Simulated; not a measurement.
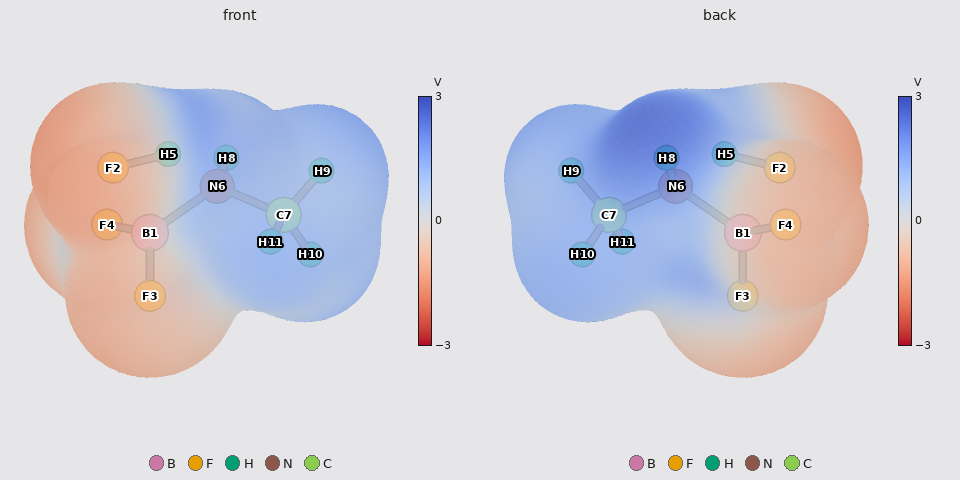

Figure 1: CH$_{4}$BF$_{2}$N···HF. The electrostatic potential painted on the density surface at 0.002 e/bohr³, seen from the front and from behind; red is negative and blue positive.

A transition-state structure; geometry: PBE0-D4/def2-TZVP.

Level of theory: RKS PBE0-D4/def2-TZVPP.

```xyz
11

B    -1.1113    0.3839    0.4475
F    -1.1773   -1.2899    1.2188
F    -1.8313    0.2601   -0.6613
F    -1.5382    1.1930    1.4121
H    -0.1603   -0.9763    0.9666
N     0.3703    0.1292    0.3658
C     1.0128   -0.0578   -0.9314
H     0.9099    0.7099    0.9937
H     2.0057   -0.4895   -0.8003
H     1.1044    0.8819   -1.4816
H     0.4153   -0.7443   -1.5299
```

Q: Where is the surface potential most negative and most positive?

A: The most negative region (about −1.3 V) lies over F2, the most positive (about +2.5 V) over H8.

Timing: the PBE0-D4/def2-TZVPP run behind this (11 atoms in its input) needed 1.5 s of wall time on 8 threads of Arm Neoverse V2. Command: `dft run in.yaml --threads 8 --pin off --events-out ev --progress --plain --max-ram 19148MiB`. The host was shared with other jobs. The program was a development build.
